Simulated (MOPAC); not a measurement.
## Excited-state calculation of C4H8Ge

- system: C4H8Ge, SMILES C1=C[CH2][GeH2][CH2]1
- method: PM6-D3H4, closed shell, dispersion D3H4, in an applied electric field, COSMO solvent acetonitrile (MOPAC 23.2.5)

A bond length was changed on purpose from its optimised value.

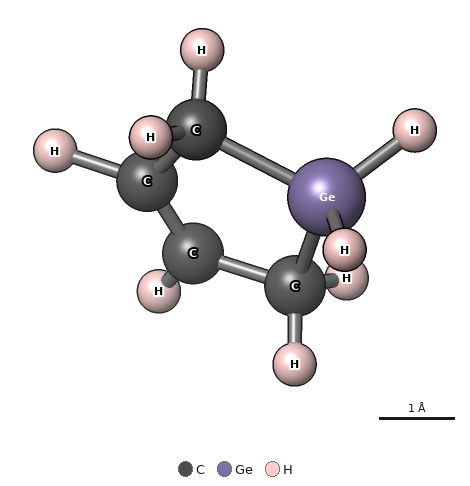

The structure as given in the input (ball-and-stick view, seen at a tilt). Sticks mark near contacts. Bond lengths as drawn: C–C 1.32 to 1.50 Å, C–Ge 1.98 Å, C–H 1.08 to 1.35 Å and Ge–H 1.51 Å.

## The input (job.mop)
```
PM6-D3H4 EPS=35.7 MECI 1SCF FIELD=(0,0,1.5) PECI N**2=1.806 C.I.=(9,3) AUX(PRECISION=9) THREADS=1
excited of C4H8Ge

C     -0.704909 +1     0.778519 +1     0.393643 +1
C     -0.441389 +1    -0.257551 +1     1.171523 +1
C      0.494811 +1    -1.338831 +1     0.717033 +1
Ge     1.036031 +1    -0.739101 +1    -1.093937 +1
C     -0.075239 +1     0.898179 +1    -0.963227 +1
H     -1.544180 +1     1.764000 +1     0.783970 +1
H     -0.886489 +1    -0.359581 +1     2.151883 +1
H     -0.014569 +1    -2.303891 +1     0.717133 +1
H      1.333721 +1    -1.425651 +1     1.409343 +1
H      2.511571 +1    -0.485671 +1    -1.255407 +1
H      0.644681 +1    -1.673931 +1    -2.207457 +1
H     -0.846319 +1     0.958779 +1    -1.733147 +1
H      0.507091 +1     1.818929 +1    -1.028407 +1
```

Hardware: 1 thread of Arm Neoverse N1, 98 GiB of memory available, shared host.

Launched with:
```bash
mopac job.mop
```

## Output
```
MOPAC v23.2.5
PM6-D3H4 CALCULATION RESULTS

 *  PM6-D3H4   - CORRECT DISPERSION AND HYDROGEN BOND TERMS USING THE D3H4 METHOD
 *  FIELD      - AN EXTERNAL ELECTRIC FIELD IS TO BE USED
 *  C.I.=(N,M) - 3 DOUBLY FILLED LEVELS USED IN A C.I. INVOLVING 9 M.O.'S
 *  EPS=35.7   - USE COSMO IMPLICIT SOLVATION MODEL
 *  N**2=1.806 - USED IN COSMO-CI
 *  1SCF       - DO 1 SCF AND THEN STOP
 *  PECI       - SINGLE AND PAIRED ELECTRON EXCITATIONS ONLY
 *  THREADS=1  - MULTI-THREADING NOT USED
 *  AUX        - OUTPUT AUXILIARY INFORMATION
 *  MECI       - M.E.C.I. WORKING TO BE PRINTED
PM6-D3H4 EPS=35.7 MECI 1SCF FIELD=(0,0,1.5) PECI N**2=1.806 C.I.=(9,3) AUX(PRECISION=9) THREADS=1
 excited of C4H8Ge

   ATOM   CHEMICAL          X               Y               Z
  NUMBER   SYMBOL      (ANGSTROMS)     (ANGSTROMS)     (ANGSTROMS)

     1       C         -0.70490900  *   0.77851900  *   0.39364300  *
     2       C         -0.44138900  *  -0.25755100  *   1.17152300  *
     3       C          0.49481100  *  -1.33883100  *   0.71703300  *
     4      Ge          1.03603100  *  -0.73910100  *  -1.09393700  *
     5       C         -0.07523900  *   0.89817900  *  -0.96322700  *
     6       H         -1.54418000  *   1.76400000  *   0.78397000  *
     7       H         -0.88648900  *  -0.35958100  *   2.15188300  *
     8       H         -0.01456900  *  -2.30389100  *   0.71713300  *
     9       H          1.33372100  *  -1.42565100  *   1.40934300  *
    10       H          2.51157100  *  -0.48567100  *  -1.25540700  *
    11       H          0.64468100  *  -1.67393100  *  -2.20745700  *
    12       H         -0.84631900  *   0.95877900  *  -1.73314700  *
    13       H          0.50709100  *   1.81892900  *  -1.02840700  *

          CARTESIAN COORDINATES

    NO.       ATOM           X           Y           Z

     1         C         -0.7049      0.7785      0.3936
     2         C         -0.4414     -0.2576      1.1715
     3         C          0.4948     -1.3388      0.7170
     4        Ge          1.0360     -0.7391     -1.0939
     5         C         -0.0752      0.8982     -0.9632
     6         H         -1.5442      1.7640      0.7840
     7         H         -0.8865     -0.3596      2.1519
     8         H         -0.0146     -2.3039      0.7171
     9         H          1.3337     -1.4257      1.4093
    10         H          2.5116     -0.4857     -1.2554
    11         H          0.6447     -1.6739     -2.2075
    12         H         -0.8463      0.9588     -1.7331
    13         H          0.5071      1.8189     -1.0284

           Empirical Formula: C4 H8 Ge  =    13 atoms

      MOLECULAR POINT GROUP   :   Cs

      RHF CALCULATION, NO. OF DOUBLY OCCUPIED LEVELS = 14

          THE ELECTRIC FIELD IS   0.00000   0.00000   1.50000 VOLTS/ANGSTROM

 -------------------------------------------------------------------------------
 PM6-D3H4 EPS=35.7 MECI 1SCF FIELD=(0,0,1.5) PECI N**2=1.806 C.I.=(9,3) AUX(PRECISION=9) THREADS=1
 excited of C4H8Ge

     1SCF WAS SPECIFIED, SO BFGS WAS NOT USED
     SCF FIELD WAS ACHIEVED

                              PM6-D3H4 CALCULATION

          FINAL HEAT OF FORMATION =         18.51971 KCAL/MOL =      77.48646 KJ/MOL
          VAN DER WAALS AREA      =        131.65 SQUARE ANGSTROMS

          DIELECTRIC ENERGY       =         -0.36290 EV
          COSMO AREA              =        131.65 SQUARE ANGSTROMS
          COSMO VOLUME            =        125.91 CUBIC ANGSTROMS

          IONIZATION POTENTIAL    =          9.105270 EV          STATE:   1 SINGLET ????
          HOMO LUMO ENERGIES (EV) =         -9.105  0.646
          NO. OF FILLED LEVELS    =         14
          MOLECULAR WEIGHT        =        128.6972         POINT GROUP:  Cs

          MOLECULAR DIMENSIONS (Angstroms)

            Atom       Atom       Distance
            H    10    H     6     5.06648
            H    13    H     8     4.45106
            H    11    H     9     3.31310

          SCF CALCULATIONS        =          2

          WALL-CLOCK TIME         =      0.035 SECONDS
          COMPUTATION TIME        =      0.036 SECONDS

   ATOM   CHEMICAL          X               Y               Z
  NUMBER   SYMBOL      (ANGSTROMS)     (ANGSTROMS)     (ANGSTROMS)

     1       C         -0.70490900  *   0.77851900  *   0.39364300  *
     2       C         -0.44138900  *  -0.25755100  *   1.17152300  *
     3       C          0.49481100  *  -1.33883100  *   0.71703300  *
     4      Ge          1.03603100  *  -0.73910100  *  -1.09393700  *
     5       C         -0.07523900  *   0.89817900  *  -0.96322700  *
     6       H         -1.54418000  *   1.76400000  *   0.78397000  *
     7       H         -0.88648900  *  -0.35958100  *   2.15188300  *
     8       H         -0.01456900  *  -2.30389100  *   0.71713300  *
     9       H          1.33372100  *  -1.42565100  *   1.40934300  *
    10       H          2.51157100  *  -0.48567100  *  -1.25540700  *
    11       H          0.64468100  *  -1.67393100  *  -2.20745700  *
    12       H         -0.84631900  *   0.95877900  *  -1.73314700  *
    13       H          0.50709100  *   1.81892900  *  -1.02840700  *

                             CARTESIAN COORDINATES

   1    C       -0.704909000     0.778519000     0.393643000
   2    C       -0.441389000    -0.257551000     1.171523000
   3    C        0.494811000    -1.338831000     0.717033000
   4   Ge        1.036031000    -0.739101000    -1.093937000
   5    C       -0.075239000     0.898179000    -0.963227000
   6    H       -1.544180000     1.764000000     0.783970000
   7    H       -0.886489000    -0.359581000     2.151883000
   8    H       -0.014569000    -2.303891000     0.717133000
   9    H        1.333721000    -1.425651000     1.409343000
  10    H        2.511571000    -0.485671000    -1.255407000
  11    H        0.644681000    -1.673931000    -2.207457000
  12    H       -0.846319000     0.958779000    -1.733147000
  13    H        0.507091000     1.818929000    -1.028407000

           Empirical Formula: C4 H8 Ge  =    13 atoms

      MOLECULAR POINT GROUP   :   Cs

                  EIGENVALUES
 -28.49338 -24.61484 -22.72514 -18.10145 -17.09369 -15.73411 -15.19542 -13.21041
 -12.96427 -12.26454 -10.42491 -10.32359  -9.41034  -9.10527   0.64650   1.94410
   2.59578   3.40694   3.97991   4.07768   4.64292   4.94679   5.13141   5.65722
   5.84584   6.09381   7.36769   8.44090

              NET ATOMIC CHARGES AND DIPOLE CONTRIBUTIONS

  ATOM NO.   TYPE          CHARGE      No. of ELECS.   s-Pop       p-Pop
    1          C           0.042782        3.9572     1.16610     2.79112
    2          C          -0.393767        4.3938     1.08969     3.30408
    3          C          -0.448954        4.4490     1.09010     3.35885
    4         Ge           0.169275        3.8307     1.19688     2.63385
    5          C          -0.449149        4.4491     1.10272     3.34643
    6          H           0.104337        0.8957     0.89566
    7          H           0.040709        0.9593     0.95929
    8          H           0.133110        0.8669     0.86689
    9          H           0.070291        0.9297     0.92971
   10          H           0.096052        0.9039     0.90395
   11          H           0.190305        0.8097     0.80970
   12          H           0.252383        0.7476     0.74762
   13          H           0.192625        0.8074     0.80738
 DIPOLE           X         Y         Z       TOTAL
 POINT-CHG.     1.313     0.946    -6.394     6.596
 HYBRID        -0.495     0.063     1.048     1.161
 SUM            0.817     1.009    -5.346     5.502

          ATOMIC ORBITAL ELECTRON POPULATIONS

     Atom    s        px        py        pz
    1  C   1.16610   0.87699   0.93787   0.97626
    2  C   1.08969   1.16811   1.08523   1.05074
    3  C   1.09010   1.06390   1.06389   1.23107
    4 Ge   1.19688   0.97840   0.87045   0.78501
    5  C   1.10272   1.16802   1.16417   1.01423
    6  H   0.89566
    7  H   0.95929
    8  H   0.86689
    9  H   0.92971
   10  H   0.90395
   11  H   0.80970
   12  H   0.74762
   13  H   0.80738

          MULTI-ELECTRON CONFIGURATION INTERACTION CALCULATION

          COMPONENT OF SPIN  =  0.0

           NO OF CONFIGURATIONS CONSIDERED = 55

 CONFIGURATIONS CONSIDERED IN C.I.
 M.O. NUMBER :        12  13  14  15  16  17  18  19  20
          ENERGY

              1        1   1   1   0   0   0   0   0   0
          0.0000       1   1   1   0   0   0   0   0   0

              2        1   1   1   0   0   0   0   0   0
          5.2722       1   1   0   1   0   0   0   0   0

              3        1   1   1   0   0   0   0   0   0
          5.6278       1   1   0   0   1   0   0   0   0

              4        1   1   1   0   0   0   0   0   0
          6.9474       1   1   0   0   0   1   0   0   0

              5        1   1   1   0   0   0   0   0   0
          7.5761       1   1   0   0   0   0   1   0   0

              6        1   1   1   0   0   0   0   0   0
          8.8678       1   1   0   0   0   0   0   1   0

              7        1   1   1   0   0   0   0   0   0
          8.4398       1   1   0   0   0   0   0   0   1

              8        1   1   1   0   0   0   0   0   0
          4.3118       1   0   1   1   0   0   0   0   0

              9        1   1   1   0   0   0   0   0   0
          5.9217       1   0   1   0   1   0   0   0   0

             10        1   1   1   0   0   0   0   0   0
          6.2156       1   0   1   0   0   1   0   0   0

             11        1   1   1   0   0   0   0   0   0
          6.7515       1   0   1   0   0   0   1   0   0

             12        1   1   1   0   0   0   0   0   0
          8.5305       1   0   1   0   0   0   0   1   0

             13        1   1   1   0   0   0   0   0   0
          8.0636       1   0   1   0   0   0   0   0   1

             14        1   1   1   0   0   0   0   0   0
          5.1405       0   1   1   1   0   0   0   0   0

             15        1   1   1   0   0   0   0   0   0
          6.2724       0   1   1   0   1   0   0   0   0

             16        1   1   1   0   0   0   0   0   0
          7.5263       0   1   1   0   0   1   0   0   0

             17        1   1   1   0   0   0   0   0   0
          8.2891       0   1   1   0   0   0   1   0   0

             18        1   1   1   0   0   0   0   0   0
          8.1801       0   1   1   0   0   0   0   1   0

             19        1   1   1   0   0   0   0   0   0
          7.8996       0   1   1   0   0   0   0   0   1

             20        1   1   0   1   0   0   0   0   0
          5.2722       1   1   1   0   0   0   0   0   0

             21        1   1   0   1   0   0   0   0   0
         16.9298       1   1   0   1   0   0   0   0   0

             22        1   1   0   0   1   0   0   0   0
          5.6278       1   1   1   0   0   0   0   0   0

             23        1   1   0   0   1   0   0   0   0
         13.4811       1   1   0   0   1   0   0   0   0

             24        1   1   0   0   0   1   0   0   0
          6.9474       1   1   1   0   0   0   0   0   0

             25        1   1   0   0   0   1   0   0   0
         17.5819       1   1   0   0   0   1   0   0   0

             26        1   1   0   0   0   0   1   0   0
          7.5761       1   1   1   0   0   0   0   0   0

             27        1   1   0   0   0   0   1   0   0
         18.6675       1   1   0   0   0   0   1   0   0

             28        1   1   0   0   0   0   0   1   0
          8.8678       1   1   1   0   0   0   0   0   0

             29        1   1   0   0   0   0   0   1   0
         25.4238       1   1   0   0   0   0   0   1   0

             30        1   1   0   0   0   0   0   0   1
          8.4398       1   1   1   0   0   0   0   0   0

             31        1   1   0   0   0   0   0   0   1
         21.9952       1   1   0   0   0   0   0   0   1

             32        1   0   1   1   0   0   0   0   0
          4.3118       1   1   1   0   0   0   0   0   0

             33        1   0   1   1   0   0   0   0   0
         13.1283       1   0   1   1   0   0   0   0   0

             34        1   0   1   0   1   0   0   0   0
          5.9217       1   1   1   0   0   0   0   0   0

             35        1   0   1   0   1   0   0   0   0
         14.5473       1   0   1   0   1   0   0   0   0

             36        1   0   1   0   0   1   0   0   0
          6.2156       1   1   1   0   0   0   0   0   0

             37        1   0   1   0   0   1   0   0   0
         14.1455       1   0   1   0   0   1   0   0   0

             38        1   0   1   0   0   0   1   0   0
          6.7515       1   1   1   0   0   0   0   0   0

             39        1   0   1   0   0   0   1   0   0
         14.7045       1   0   1   0   0   0   1   0   0

             40        1   0   1   0   0   0   0   1   0
          8.5305       1   1   1   0   0   0   0   0   0

             41        1   0   1   0   0   0   0   1   0
         23.9683       1   0   1   0   0   0   0   1   0

             42        1   0   1   0   0   0   0   0   1
          8.0636       1   1   1   0   0   0   0   0   0

             43        1   0   1   0   0   0   0   0   1
         20.3958       1   0   1   0   0   0   0   0   1

             44        0   1   1   1   0   0   0   0   0
          5.1405       1   1   1   0   0   0   0   0   0

             45        0   1   1   1   0   0   0   0   0
         13.2924       0   1   1   1   0   0   0   0   0

             46        0   1   1   0   1   0   0   0   0
          6.2724       1   1   1   0   0   0   0   0   0

             47        0   1   1   0   1   0   0   0   0
         13.2335       0   1   1   0   1   0   0   0   0

             48        0   1   1   0   0   1   0   0   0
          7.5263       1   1   1   0   0   0   0   0   0

             49        0   1   1   0   0   1   0   0   0
         17.4192       0   1   1   0   0   1   0   0   0

             50        0   1   1   0   0   0   1   0   0
          8.2891       1   1   1   0   0   0   0   0   0

             51        0   1   1   0   0   0   1   0   0
         19.1167       0   1   1   0   0   0   1   0   0

             52        0   1   1   0   0   0   0   1   0
          8.1801       1   1   1   0   0   0   0   0   0

             53        0   1   1   0   0   0   0   1   0
         19.9988       0   1   1   0   0   0   0   1   0

             54        0   1   1   0   0   0   0   0   1
          7.8996       1   1   1   0   0   0   0   0   0

             55        0   1   1   0   0   0   0   0   1
         17.1340       0   1   1   0   0   0   0   0   1

  STATE       ENERGY (EV)        Q.N.  SPIN   SYMMETRY              POLARIZATION
         ABSOLUTE     RELATIVE                                X           Y           Z

    1+   -0.039171    0.000000     1+  SINGLET     ????
    2     3.967666    4.006837     1   TRIPLET     ????
    3     3.991416    4.030587     2   SINGLET     ????      0.0026      0.0011      0.0000
    4     4.184882    4.224052     2   TRIPLET     ????
    5     4.989876    5.029046     3   TRIPLET     ????      0.0057      0.0282      0.1031
    7     5.313290    5.352461     4   TRIPLET     ????
    8     5.526387    5.565558     5   TRIPLET     ????
    9     5.071814    5.110985     6   TRIPLET     ????
   10     5.360388    5.399558     4   SINGLET     ????      0.0712      0.0221      0.0377
   11     5.614838    5.654009     5   SINGLET     ????      0.0835      0.0241      0.0631
   12     5.758936    5.798106     6   SINGLET     ????      0.1486      0.1394      0.1022
   13     6.210352    6.249522     7   TRIPLET     ????
   14     6.243088    6.282258     8   TRIPLET     ????
   15     6.302660    6.341831     7   SINGLET     ????      0.0619      0.1014      0.0009
   16     6.467380    6.506551     8   SINGLET     ????      0.0112      0.0063      0.0430
   17     6.682212    6.721383     9   TRIPLET     ????
   18     6.798653    6.837824     9   SINGLET     ????      0.0220      0.6479      0.3055
   19     6.635235    6.674406    10   TRIPLET     ????
   20     7.025753    7.064924    10   SINGLET     ????      0.0014      0.0001      0.0916
   21     7.150533    7.189703    11   SINGLET     ????      0.0037      0.0414      0.0324
   22     7.632062    7.671233    11   TRIPLET     ????
   23     7.738933    7.778103    12   SINGLET     ????      0.0005      0.0015      0.0009
   25     7.657999    7.697170    13   SINGLET     ????      0.0036      0.0062      0.0024
   26     7.712253    7.751424    13   TRIPLET     ????
   27     7.851328    7.890499    14   SINGLET     ????      0.0037      0.0087      0.0212
   28     7.941871    7.981041    14   TRIPLET     ????
   29     8.038237    8.077407    15   SINGLET     ????      0.0044      0.0021      0.0054
   30     8.056925    8.096096    15   TRIPLET     ????
   31     8.139285    8.178455    16   SINGLET     ????      0.0001      0.0044      0.0069
   33     8.110917    8.150087    17   SINGLET     ????      0.0005      0.0023      0.0019
   34     8.439918    8.479088    17   TRIPLET     ????
   35     8.480453    8.519624    18   SINGLET     ????      0.0029      0.0132      0.0017
   36     8.640395    8.679565    18   TRIPLET     ????
   37     8.670323    8.709494    19   SINGLET     ????      0.0005      0.0003      0.0006
   38    12.128709   12.167880    20   SINGLET     ????      0.0001      0.0004      0.0000
   39    12.831076   12.870246    21   SINGLET     ????      0.0000      0.0000      0.0001
   40    12.135366   12.174537    22   SINGLET     ????      0.0000      0.0006      0.0002
   41    12.599503   12.638673    23   SINGLET     ????      0.0000      0.0009      0.0005
   42    13.568727   13.607897    24   SINGLET     ????
   43    14.161092   14.200263    25   SINGLET     ????      0.0001      0.0005      0.0000
   44    14.954241   14.993411    26   SINGLET     ????
   45    15.860038   15.899208    27   SINGLET     ????      0.0002      0.0002      0.0005
   46    15.887638   15.926808    28   SINGLET     ????
   47    16.637081   16.676252    29   SINGLET     ????
   48    14.949561   14.988732    30   SINGLET     ????
   49    18.759087   18.798257    31   SINGLET     ????
   50    19.200623   19.239793    32   SINGLET     ????      0.0000      0.0000      0.0001
   51    19.462940   19.502111    33   SINGLET     ????
   52    20.213410   20.252580    34   SINGLET     ????      0.0000      0.0000      0.0000
   53    20.836382   20.875553    35   SINGLET     ????
   54    22.042092   22.081263    36   SINGLET     ????
   55    22.962020   23.001190    37   SINGLET     ????
           The "+" symbol indicates the root used.

 *                    *
 * JOB ENDED NORMALLY *
 *                    *

 TOTAL JOB TIME:             0.06 SECONDS

 == MOPAC DONE ==
```

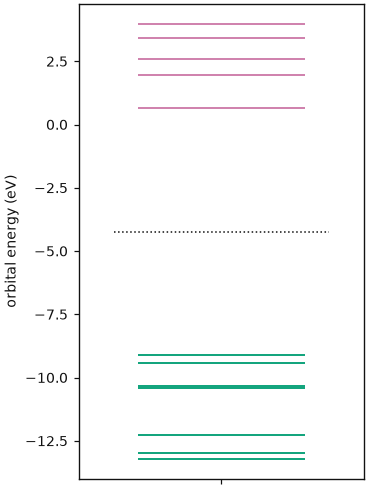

Orbital energies near the frontier; the dotted line parts filled from empty levels, and levels within 0.02 eV of each other stand side by side. Highest filled −9.11 eV, lowest empty 0.65 eV, 9.76 eV apart.

## Key numbers

- outcome: converged
- heat of formation: 18.52 kcal/mol
- basis functions: 28
- HOMO: −9.11 eV
- LUMO: 0.65 eV
- dipole moment: 5.50 D
- peak memory: 0.12 GiB

## Notes

MOPAC's energies along a path are heats of formation.
